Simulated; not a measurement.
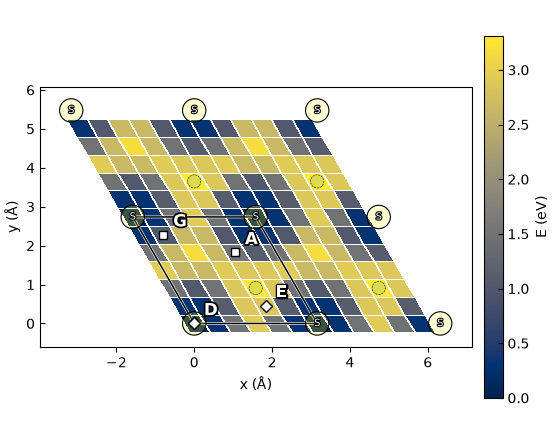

O on a two-dimensional sheet of WS₂ of the 1H type (12 atoms of substrate and one adsorbate in a 2 × 2 cell). O is moved over the surface cell; relaxed at each place: the height of the adsorbate's atoms; substrate rigid; the origin of the map has the adsorbate above S5. Places are given modulo a cell vector. The map is drawn in real space over the plane of the surface. The grid has 6 × 6 points; 10 points were computed and 26 follow by symmetry. Places are given in fractions of the 1 × 1 surface cell. Energies: eV, counted from the lowest grid point. Energies and slopes of some neighbouring points disagree (a jump in structure or state, or too coarse a mesh). The magnetic moment jumps between some neighbouring points. Computed with an electronic-structure code, DFT PBE+D3(BJ), scalar-relativistic, plane waves, PAW. Settings: cutoff 420 eV, k-mesh 6×6×1, gaussian smearing 0.05 eV, spin-polarised.

In the figure: one coloured cell a grid point, labelled circles for the atoms of the top layer and small ones for the second layer, the outline of one cell of the 2 × 2 shown, lettered points.

Q: Is G the lowest point of the computed grid?

A: No. G lies 1.03 eV above the lowest grid point, which is at the top site over a surface S atom, (0/6, 0/6) of the cell vectors.

Q: Rank the lettered points by energy, lowest first.

A: D (0.00 eV), G (1.03 eV), A (1.49 eV), E (2.86 eV).

PAW datasets: the set soft_1.

Time and hardware: a run of the calculation behind this (13 atoms in its input) needed 39 min on 4 threads of AMD EPYC 7R43 (Zen 3). The command was `dft run input.yaml --threads 4 --pin off --max-ram 12288MiB --backend cpu --events-out ev --progress --plain --runs-dir out`. The host was shared, and the program was a development build.
